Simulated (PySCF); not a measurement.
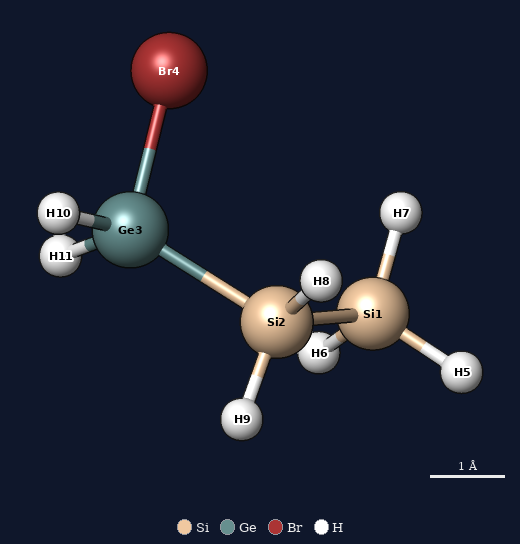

**Figure 1.** The input geometry (ball-and-stick view, seen at a tilt; atoms are numbered from 1 in the order of the input). Sticks mark near contacts.

**NMR shielding calculation of GeSi2H7Br**

The run: NMR shielding calculation of GeSi2H7Br, SMILES [SiH3][SiH2][GeH2][Br]. Method and program: GIAO CAM-B3LYP/pcSseg-1 NMR shielding, non-relativistic, gas phase (PySCF 2.14.0).

The geometry comes from this level: GFN2-xTB. It belongs to a series of runs on one base structure; here: CAM-B3LYP/pcSseg-1; conv 1e-07. Figures and captions count atoms from 1; the log counts them from 0 in places.

**The input**
```
{"job": {"kind": "nmr", "xc": "CAM-B3LYP", "basis": "pcSseg-1", "pop": true, "scf": {"conv": 1e-07}}, "charge": 0, "multiplicity": 1}
Si    -1.795061     0.257560     0.855346
Si    -0.363189    -0.732704    -0.685092
Ge     1.877439    -0.002398    -0.344514
Br     1.960657     2.301839    -0.449567
H     -3.164813    -0.220048     0.657999
H     -1.385632    -0.094539     2.219329
H     -1.781284     1.715109     0.737028
H     -0.632790    -0.406212    -2.091215
H     -0.264082    -2.195675    -0.632787
H      3.009762    -0.374303    -1.306459
H      2.544417    -0.245959     1.013967
```

The first line tells a small driver script what to run in PySCF; the rest is the geometry in Å.

Run on 1 CPU thread, shared host.

Run as:
```bash
OMP_NUM_THREADS=1 python <driver script> task.json out
```

**What the program printed**
```
final grid: 87568 points
cycle   1  E = -5234.0622259008  dE = -1.938e+00  |g| = 1.110e+00  |ddm| = 3.076e+00
cycle   2  E = -5234.0702010398  dE = -7.975e-03  |g| = 8.788e-01  |ddm| = 9.443e-01
cycle   3  E = -5234.1323108516  dE = -6.211e-02  |g| = 1.629e-01  |ddm| = 5.755e-01
cycle   4  E = -5234.1344429451  dE = -2.132e-03  |g| = 2.738e-02  |ddm| = 8.963e-02
cycle   5  E = -5234.1344970913  dE = -5.415e-05  |g| = 3.544e-03  |ddm| = 1.823e-02
cycle   6  E = -5234.1345003078  dE = -3.217e-06  |g| = 1.476e-03  |ddm| = 7.959e-03
cycle   7  E = -5234.1345008158  dE = -5.080e-07  |g| = 2.171e-04  |ddm| = 2.485e-03
cycle   8  E = -5234.1345008305  dE = -1.467e-08  |g| = 5.616e-05  |ddm| = 4.392e-04
converged SCF energy = -5234.1345008305

GIAO shielding tensors (ppm)
atom      isotropic    diamagn.    paramagn.     s11        s22        s33       span
  0 Si     457.560     878.912    -421.352    452.647    456.305    463.728     11.081
  1 Si     449.779     879.489    -429.710    433.661    453.021    462.654     28.992
  2 Ge    1432.621    2755.324   -1322.703   1282.297   1399.515   1616.049    333.752
  3 Br    2890.631    3125.085    -234.455   2766.398   2899.850   3005.643    239.245
  4 H       28.177      28.175       0.001     24.494     25.425     34.611     10.117
  5 H       28.213      28.904      -0.691     24.610     26.468     33.562      8.952
  6 H       28.029      28.824      -0.795     23.698     27.831     32.558      8.860
  7 H       28.102      28.464      -0.362     24.083     26.295     33.928      9.845
  8 H       28.237      28.533      -0.296     23.966     25.758     34.986     11.020
  9 H       26.083      27.710      -1.628     18.134     22.192     37.922     19.788
 10 H       26.295      28.549      -2.253     18.940     22.326     37.620     18.680
```

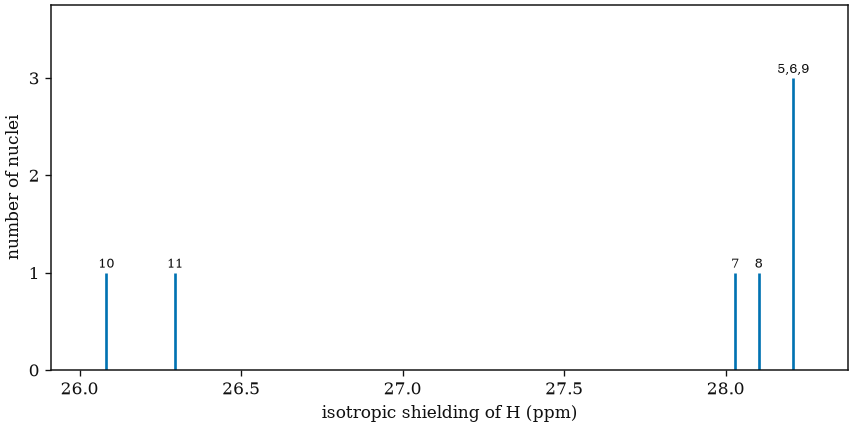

**Figure 2.** Isotropic shieldings of the hydrogen nuclei in this fixed geometry, labelled by atom number; shielding grows to the right, so chemical shift grows to the left. The least shielded is H10 (26.1 ppm), the most shielded H9 (28.2 ppm).

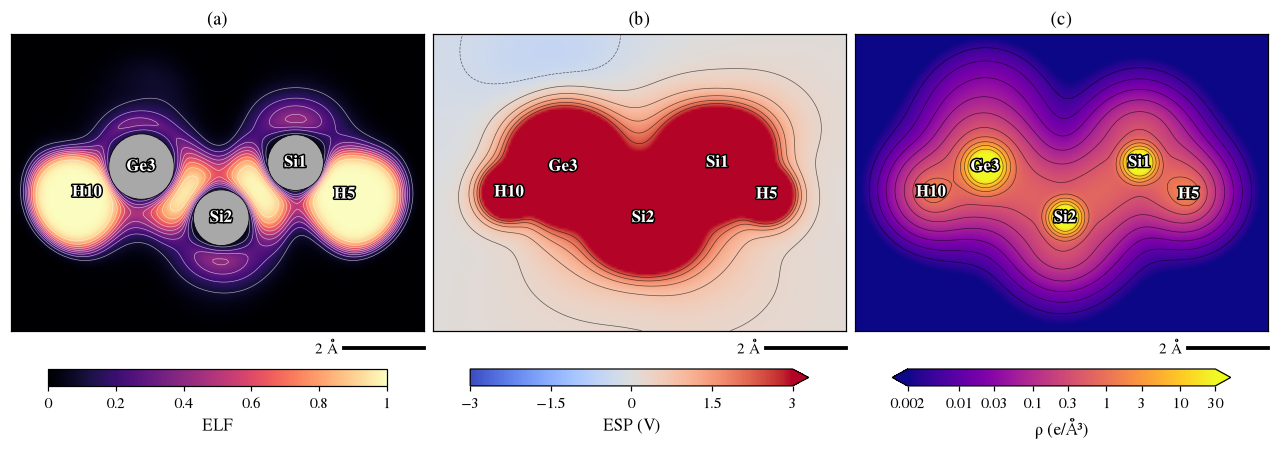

**Figure 3.** (a) electron localisation function; (b) electrostatic potential; (c) electron density on the plane of atoms Si1, Si2 and Ge3. Grey discs, where drawn, cover atomic cores. Atoms in the plane: Si, Ge and H. Si–Si (2.32 Å): ρ at the midpoint is about 0.66 e/Å³; the ELF peaks at about 1 between the atoms, which marks a covalent bond. Si–Ge (2.38 Å): ρ is about 0.61 e/Å³ halfway; the ELF peaks at about 0.95 between the atoms (a covalent bond). Si–H (1.46 Å): ρ is about 0.8 e/Å³ halfway; the ELF climbs to about 1 towards the hydrogen, as it does in any bond to H. Ge–H (1.53 Å): ρ is about 1.1 e/Å³ halfway, with its minimum of 0.91 e/Å³ about 0.9 Å from Ge; the ELF climbs to about 1 towards the hydrogen.

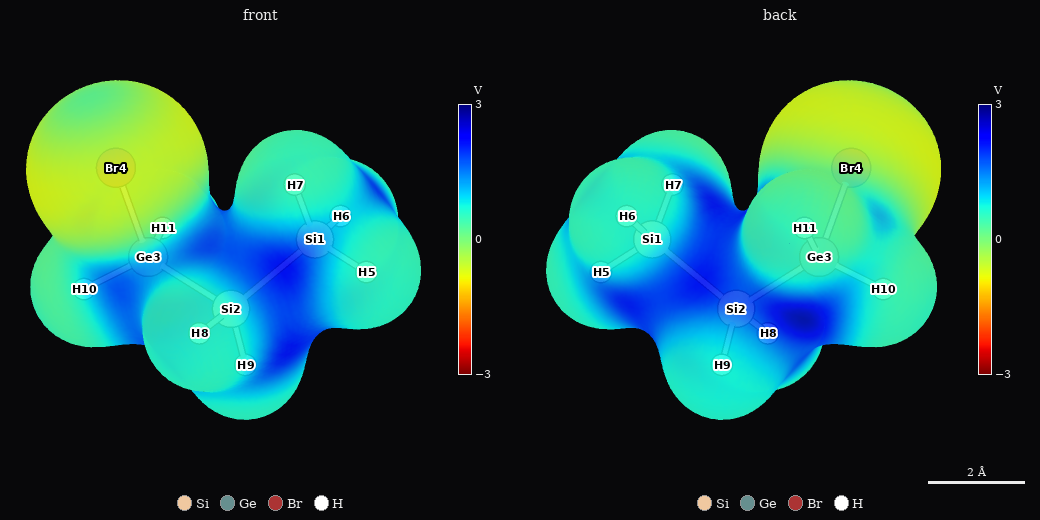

**Figure 4.** The molecular electrostatic potential painted on the density surface at 0.004 e/bohr³, seen at a tilt and from behind; red is negative and blue positive. A positive charge is drawn to the negative regions and a negative charge to the positive ones. Its dipole moment is 2.73 D.

**Key numbers**

```csv
quantity,value
outcome,converged
total energy,−5234.134501 hartree
HOMO,−9.00 eV
LUMO,0.34 eV
dipole moment,2.73 D
"isotropic shielding, Si",449.8 to 457.6 ppm
"isotropic shielding, Ge",1432.6 ppm
"isotropic shielding, Br",2890.6 ppm
"isotropic shielding, H",26.1 to 28.2 ppm
wall time,47 s
peak memory,0.91 GiB
```

Settings chosen away from the usual ones: CAM-B3LYP/pcSseg-1; conv 1e-07. Spin–orbit coupling is left out, which matters for the heavy atoms.

Hardware: one thread of Intel Xeon Platinum 8259CL. The machine was shared with other jobs.
